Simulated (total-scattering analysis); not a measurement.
# Liquid P: a peak for each shell of neighbours

The sample is liquid P at 1170 K, 64 atoms in a periodic box. The method: ab initio molecular dynamics, DFT, PBE, plane waves, PAW, Nose-Hoover chain, no spin, fixed volume, run in the unnamed code. The density is 1.70 g/cm³. All curves are averages over 0.8 ps. Such a short run of a small cell gives bond lengths well, but not slow rearrangements or the number of rare bonds. How it was made: a classical melt of Si with the elements renamed and the cell rescaled, run at 1170 K first.

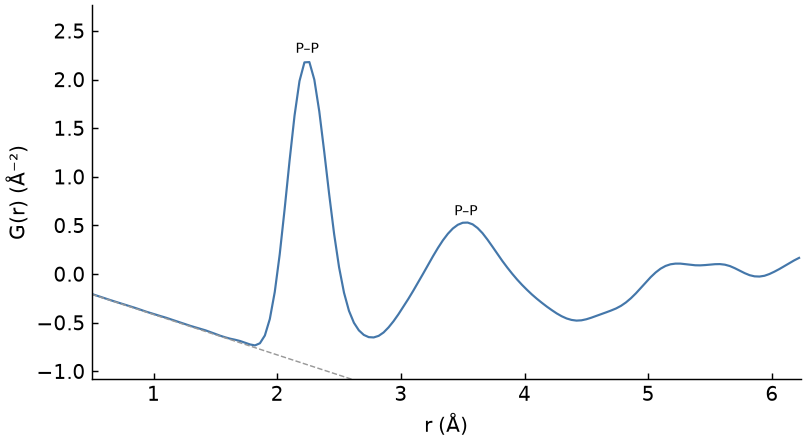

The first peak marks the nearest neighbours, whose g(r) is highest at 2.23 Å; up to the first minimum of g(r), at 2.76 Å, there are 3.0 of them. g(r) is still 0.4 there, so the count depends on where the shell is taken to end. Further peaks are lower, because the order fades with distance. At small r no two atoms meet, and G(r) follows −4πρ₀r (dashed) with ρ₀ = 0.0331 atoms per Å³. Measured curves are checked by that slope. The curve includes the broadening of a measurement up to Q = 20 Å⁻¹ with a Lorch window.

Unless a measurement is named, the values are calculated.

Run time: 56 min on 4 threads of Arm Neoverse V2, shared host (unnamed code, dynamics of 527 steps, PBE, P, 64 atoms, k-mesh 1×1×1, cutoff 420 eV).
